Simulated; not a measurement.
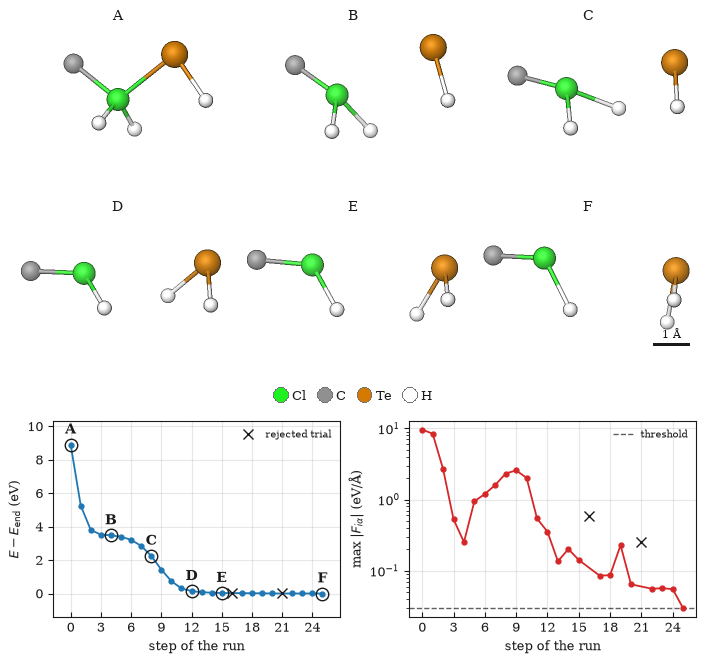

Frames of a relaxation of CH$_{3}$ClTe, marked on the history of the run. A ball-and-stick model, seen at a tilt.

All numbers below come from an electronic-structure code, RKS PBE-D4/def2-SVP.

The input:
```yaml
crystal:
  periodic: [false, false, false]
  atoms:
    - {symbol: Cl, position_ang: [-0.234719, -0.096290, -0.472869]}
    - {symbol: C, position_ang: [-1.947440, 0.101120, -0.854753]}
    - {symbol: Te, position_ang: [0.091839, 0.449898, 1.585630]}
    - {symbol: H, position_ang: [0.092982, -1.371771, -0.659044]}
    - {symbol: H, position_ang: [0.468185, 0.703931, -1.269406]}
    - {symbol: H, position_ang: [1.718429, 0.125837, 1.489941]}
basis:
  gaussian: {orbitals: def2-SVP}
hamiltonian: {xc: pbe, dispersion: d4}
relax: {f_tol: 0.03, max_steps: 250}
```

Run as
```bash
dft run in.yaml --threads 2 --pin off --events-out ev --progress --plain --max-ram 4352MiB
```

Describe the path.

The largest move after the best rigid fit is that of H5, 1.78 Å. By element the largest moves are H 1.78 Å, Cl 1.53 Å, C 1.42 Å, Te 1.27 Å. Among the contacts that change: Cl1–H5 1.330 → 3.970 Å, C2–Te3 3.199 → 5.209 Å, Cl1–Te3 2.155 → 3.719 Å, Te3–H5 2.891 → 1.681 Å. New bonds form, among them: Te3–H5 (2.89 → 1.68 Å). Bonds break, among them: Cl1–H5 (1.33 → 3.97 Å), Cl1–Te3 (2.15 → 3.72 Å). After 23 accepted moves (25 points after the start) the energy has fallen by 8.908 eV. The largest force component goes from 9.6 to 0.03 eV/Å. The line search rejected the trial steps at points 16, 21 of the run, counted from 0. The run took 37 s on 2 threads of Arm Neoverse V2 (shared host). From step 0 to 4: Te3 moves most (0.70 Å), energy −5.429 eV. From step 4 to 8: H5 moves most (0.78 Å), energy −1.226 eV. From step 8 to 12: H5 moves most (0.63 Å), energy −2.109 eV. From step 12 to 15: H5 moves most (0.60 Å), energy −0.114 eV. From step 15 to 25: H5 moves most (0.56 Å), energy −0.030 eV.

| step | E − E(0), eV | largest force component, eV/Å | note |
| --- | --- | --- | --- |
| 0 | 0.0000 | 9.6113 |  |
| 1 | -3.6466 | 8.4611 |  |
| 2 | -5.1158 | 2.6940 |  |
| 3 | -5.3840 | 0.5284 |  |
| 4 | -5.4291 | 0.2531 |  |
| 5 | -5.5092 | 0.9480 |  |
| 6 | -5.7012 | 1.1967 |  |
| 7 | -6.0593 | 1.6067 |  |
| 8 | -6.6553 | 2.3247 |  |
| 9 | -7.4777 | 2.5740 |  |
| 10 | -8.1732 | 2.0221 |  |
| 11 | -8.6045 | 0.5422 |  |
| 12 | -8.7644 | 0.3527 |  |
| 13 | -8.8303 | 0.1356 |  |
| 14 | -8.8598 | 0.2017 |  |
| 15 | -8.8783 | 0.1415 |  |
| 16 | -8.8723 | 0.5889 | rejected |
| 17 | -8.8867 | 0.0852 |  |
| 18 | -8.8927 | 0.0866 |  |
| 19 | -8.8958 | 0.2285 |  |
| 20 | -8.9056 | 0.0644 |  |
| 21 | -8.9054 | 0.2532 | rejected |
| 22 | -8.9071 | 0.0557 |  |
| 23 | -8.9076 | 0.0569 |  |
| 24 | -8.9077 | 0.0550 |  |
| 25 | -8.9081 | 0.0295 |  |
